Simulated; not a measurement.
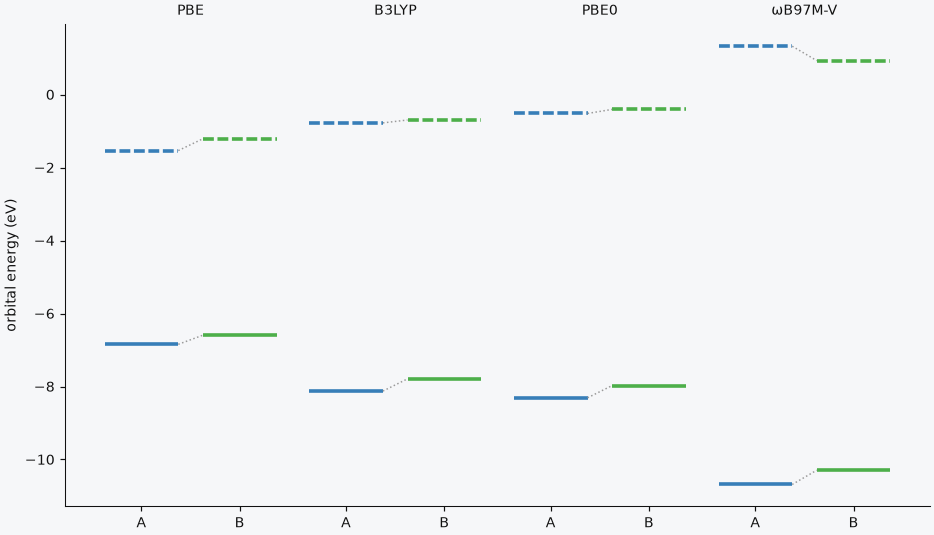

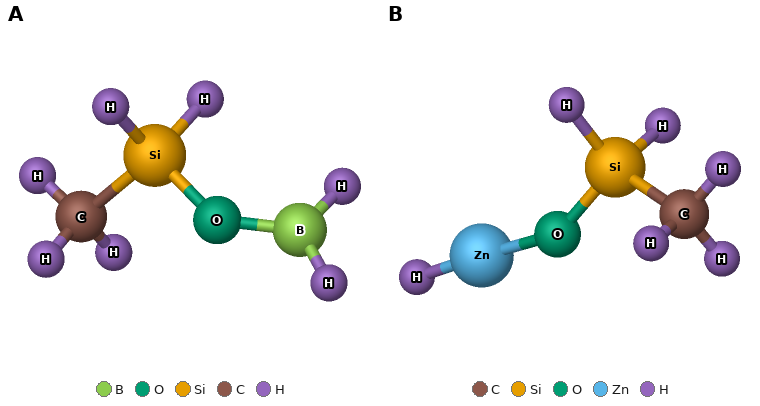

One change: A, CH₇BOSi (SMILES BO[SiH2]C), becomes B, CH₆OSiZn (SMILES C[SiH2][O][ZnH]). BH₂ on O is replaced by ZnH. HOMO (solid) and LUMO (dashed) computed in def2-TZVPP at PBE0-D4/def2-TZVP geometries, both minima by their frequencies, gas phase. Empty levels above zero depend strongly on the basis.

Question: What does the change do to HOMO and LUMO?

Answer: PBE: the HOMO rises by 0.25 eV, the LUMO rises by 0.32 eV, and the separation goes from 5.31 to 5.38 eV. B3LYP: the HOMO rises by 0.33 eV, the LUMO rises by 0.08 eV, and the separation goes from 7.35 to 7.09 eV. PBE0: the HOMO rises by 0.34 eV, the LUMO rises by 0.11 eV, and the separation goes from 7.79 to 7.57 eV. ωB97M-V: the HOMO rises by 0.39 eV, the LUMO falls by 0.39 eV, and the separation goes from 12.01 to 11.22 eV.

Question: Do the functionals agree on the effect?

Answer: Not on every direction; the HOMO shift lies between 0.25 and 0.39 eV and the LUMO shift between −0.39 and 0.32 eV, while the separations themselves differ by up to 6.7 eV between functionals.

Note: one conformer of each flexible molecule.
